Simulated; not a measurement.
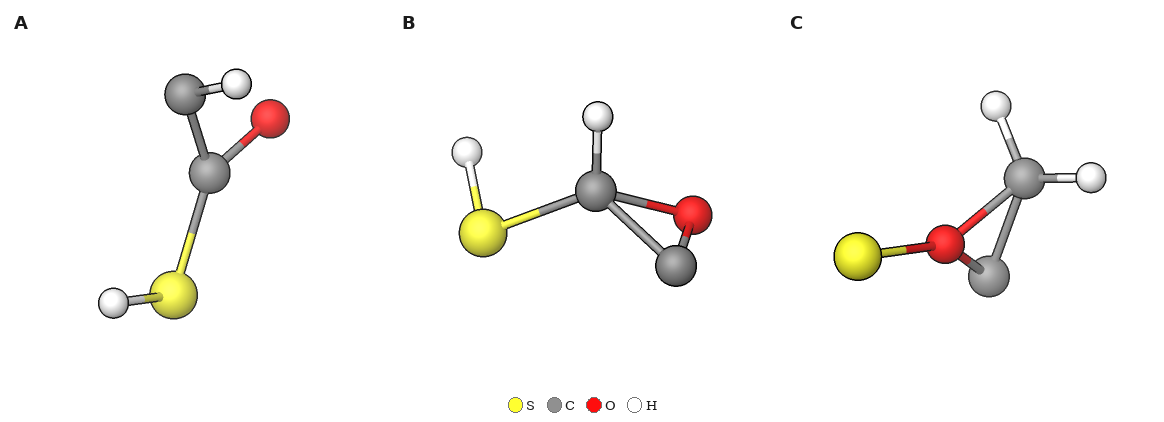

3 stationary structures of one formula. Geometries: PBE-D4/def2-SVP. Electronic energies: PBE-D4/def2-SVP, without zero-point energy. No frequency run is at hand to confirm each as a minimum.

**Which is lowest in energy, and by how much?**

B is lowest (C1); A lies 0.171 eV above it (C1), C lies 3.084 eV above it (Cs).

Timing: 3 timed runs behind this (inputs of 6 atoms) needed 9.5 to 24 s of wall time each, on 2 threads of Arm Neoverse V1. The hosts were shared with other jobs. The program was a development build.
